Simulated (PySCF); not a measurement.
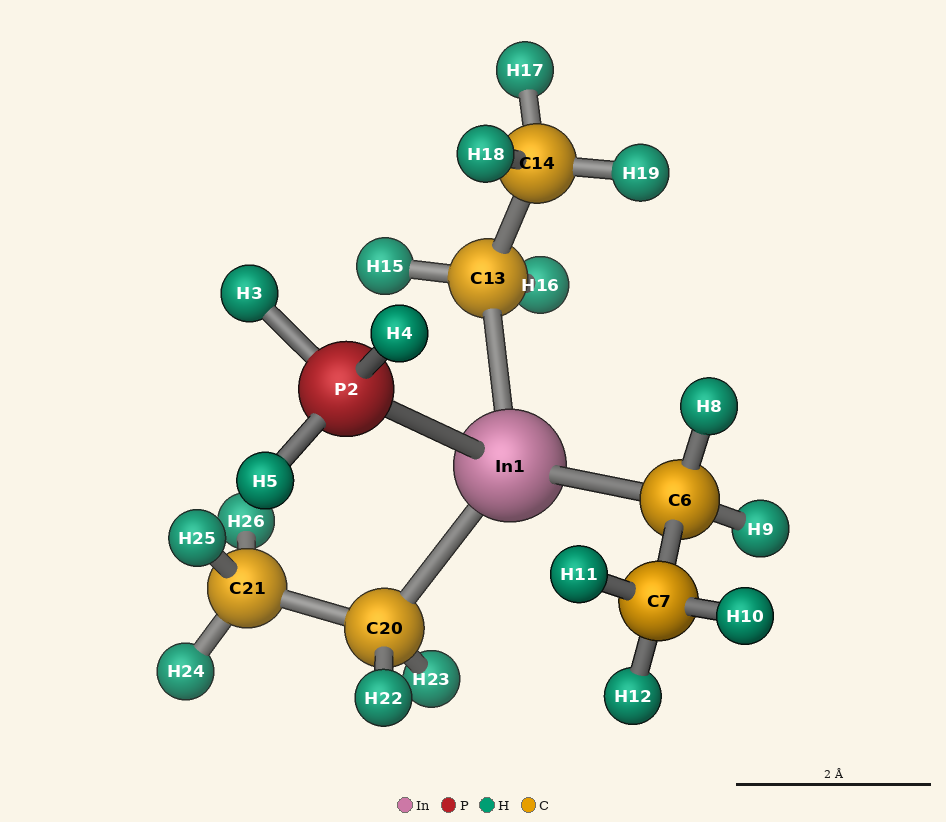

Atoms carry their numbers in the input. Computed geometry: PBE0-D3(BJ)/def2-SVP optimisation. No frequency run is at hand to confirm it as a minimum.

What is the geometry at C14?

C14 has 4 neighbours (C13 at 1.52, H17 at 1.11, H18 at 1.10, H19 at 1.10 Å); the arrangement is tetrahedral.

How are the neighbours of atom 7 arranged?

C7 has 4 neighbours (C6 at 1.52, H10 at 1.11, H11 at 1.10, H12 at 1.10 Å); the arrangement is tetrahedral.

How are the neighbours of atom 13 arranged?

C13 has 4 neighbours (In1 at 2.20, C14 at 1.52, H15 at 1.10, H16 at 1.10 Å); the arrangement is tetrahedral.

Describe the coordination of atom 6.

C6 has 4 neighbours (In1 at 2.20, C7 at 1.52, H8 at 1.10, H9 at 1.10 Å); the arrangement is tetrahedral.

Which bond is the longest?

In1–P2, 2.885 Å.

What is the dihedral angle P2–In1–C20–C21?

60° in size, that is gauche.

Time and hardware: the PBE0-D3(BJ)/def2-SVP geometry optimisation behind this (26 atoms in its input) needed 5.5 min of wall time on one thread of Arm Neoverse V1, with a peak memory of 1.1 GiB. The host was shared with other jobs, which can slow a run.
